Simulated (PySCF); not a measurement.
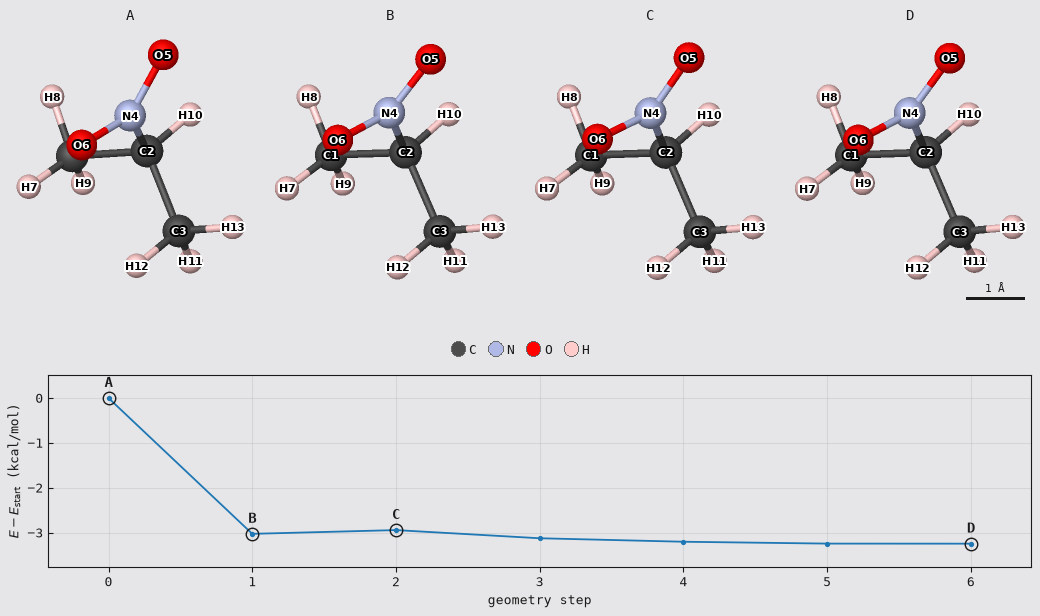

Frames of a relaxation of C$_{3}$H$_{7}$NO$_{2}$, marked on the history of the run. The picture is a ball-and-stick view, seen from a free direction.

The start comes from GFN2-xTB. Its atoms were then displaced at random by about 0.01 Å.

These are results of PBE0-D3(BJ)/def2-SVP geometry optimisation, gas phase (PySCF), not measurements. 

**What happens along the run?**

O5 moves most after the best rigid fit: 0.13 Å. Largest moves by element: O 0.13 Å, H 0.08 Å, N 0.04 Å, C 0.03 Å. Near-neighbour distances that change, for instance: C1–H9 1.050 → 1.099 Å, C2–N4 1.484 → 1.512 Å, C1–H7 1.074 → 1.099 Å, C1–C2 1.530 → 1.515 Å. Among the angles between lasting bonds that change: C2–C1–H8 108.0° → 111.4°, C1–C2–C3 110.7° → 113.6°, N4–C2–H10 106.3° → 103.6°. After 6 geometry steps the energy has fallen by 3.24 kcal/mol. From step 0 to 1: O5 moves most (0.16 Å), energy −3.03 kcal/mol. From step 1 to 2: O5 moves most (0.05 Å), energy +0.08 kcal/mol. From step 2 to 6: O atoms move most (0.03 Å), energy −0.30 kcal/mol.

```csv
step,"E − E(0), kcal/mol"
0,0.00
1,-3.03
2,-2.94
3,-3.12
4,-3.20
5,-3.24
6,-3.24
```

The PBE0-D3(BJ)/def2-SVP geometry optimisation behind this (13 atoms in its input) needed 36 s of wall time on one thread of Arm Neoverse V1, with a peak memory of 0.51 GiB. The host was shared with other jobs.
